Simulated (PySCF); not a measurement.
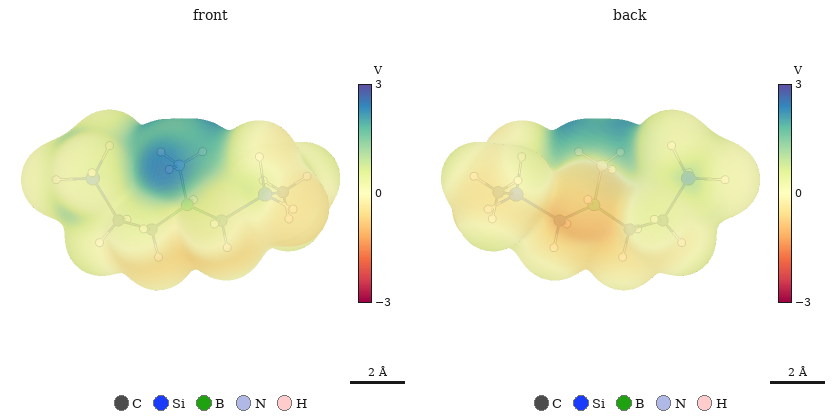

*C4H18BNSi2. The molecular electrostatic potential painted on the density surface at 0.002 e/bohr³, seen from the front and from behind; the colour scale runs from red (negative) to blue (positive).*

Geometry: GFN2-xTB.

Computed with PBE0/pcSseg-1, SCF density, gas phase, non-relativistic (PySCF 2.14.0).

```
atom    x (Å)    y (Å)    z (Å)
   C  -3.6518  -0.6517   0.3890
  Si  -2.5278   0.3209   1.5683
   C  -1.1357   1.2014   0.6367
   B  -0.0720   0.2685  -0.1879
   N   0.6495  -0.6589   0.9556
   C   1.0999   1.1721  -0.8701
   C   2.0667   0.4422  -1.8196
  Si   3.3581  -0.6891  -1.0242
   H  -3.0806  -1.3708  -0.1890
   H  -4.1391   0.0150  -0.3150
   H  -4.4268  -1.1929   0.9234
   H  -1.9631  -0.6573   2.5484
   H  -3.3484   1.2456   2.3678
   H  -1.6048   1.8931  -0.0657
   H  -0.5976   1.8416   1.3427
   H  -0.5881  -0.4864  -0.9528
   H   1.2149  -1.3776   0.5163
   H   1.2430  -0.0612   1.5206
   H  -0.0732  -1.0725   1.5370
   H   0.6216   1.9639  -1.4530
   H   1.6903   1.6913  -0.1064
   H   1.4789  -0.1243  -2.5451
   H   2.6171   1.1907  -2.4000
   H   2.8089  -2.0229  -0.6940
   H   4.4971  -0.9030  -1.9170
   H   3.8421  -0.1254   0.2471
```

Q: Which sites attract a positive test charge, and which a negative one?

A: A positive charge is drawn to the negative regions and a negative charge to the positive ones. The most negative region (about −1.0 V, or −23 kcal/mol for a unit charge) lies over H16, the most positive (about +2.4 V, or +55 kcal/mol for a unit charge) over H18.

Q: What dipole moment does the calculation give?

A: Its dipole moment is 2.79 D.

The PBE0/pcSseg-1 NMR shielding run behind this (26 atoms in its input) needed 47 s of wall time on one thread of Intel Xeon 6975P-C, with a peak memory of 1.1 GiB. The host was shared with other jobs, which can slow a run.
